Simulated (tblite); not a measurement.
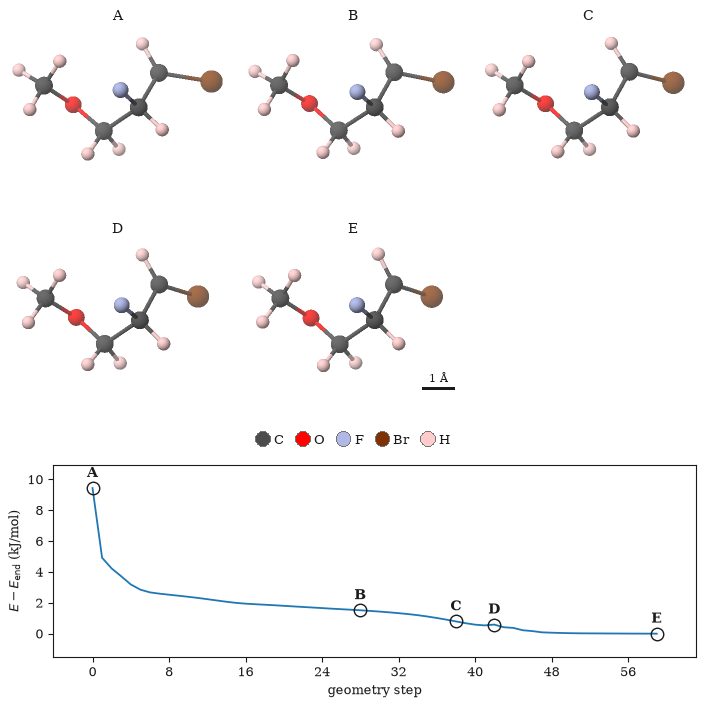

Frames of a relaxation of C4H7BrFO (multiplicity 2), marked on the history of the run. A ball-and-stick model, seen face on.

Computed with tblite 0.8.0, GFN2-xTB geometry optimisation, gas phase. 

**Describe the path.**

The largest move after the best rigid fit is that of the Br atom, 0.66 Å. By element the largest moves are Br 0.66 Å, H 0.35 Å, F 0.15 Å, C 0.14 Å, O 0.09 Å. Some distances before and after: C–O 1.420 → 1.392 Å, C–O 1.440 → 1.412 Å, C–C 1.541 → 1.564 Å, C–H 1.077 → 1.099 Å. Bond angles that change, for instance: C–C–H 110.5° → 107.1°, H–C–H 106.8° → 109.8°, C–C–H 109.5° → 107.2°. After 59 geometry steps the energy has fallen by 9.44 kJ/mol. From step 0 to 28: the Br atom moves most (0.16 Å), energy −7.92 kJ/mol. From step 28 to 38: the Br atom moves most (0.24 Å), energy −0.72 kJ/mol. From step 38 to 42: the Br atom moves most (0.22 Å), energy −0.20 kJ/mol. From step 42 to 59: an H atom moves most (0.05 Å), energy −0.59 kJ/mol.

```tsv
step	E − E(0), kJ/mol
0	0.00
1	-4.52
2	-5.21
3	-5.72
4	-6.25
5	-6.58
6	-6.76
7	-6.85
8	-6.91
9	-6.98
10	-7.05
13	-7.29
15	-7.44
18	-7.56
20	-7.63
23	-7.74
25	-7.82
28	-7.92
31	-8.05
33	-8.17
36	-8.42
38	-8.65
41	-8.90
44	-9.06
46	-9.27
49	-9.39
51	-9.42
54	-9.43
56	-9.43
59	-9.44
```

The GFN2-xTB geometry optimisation behind this (14 atoms in its input) took 0.35 s on one thread of Arm Neoverse V1, with a peak memory of 0.18 GiB. The host was shared, so the time is rough.
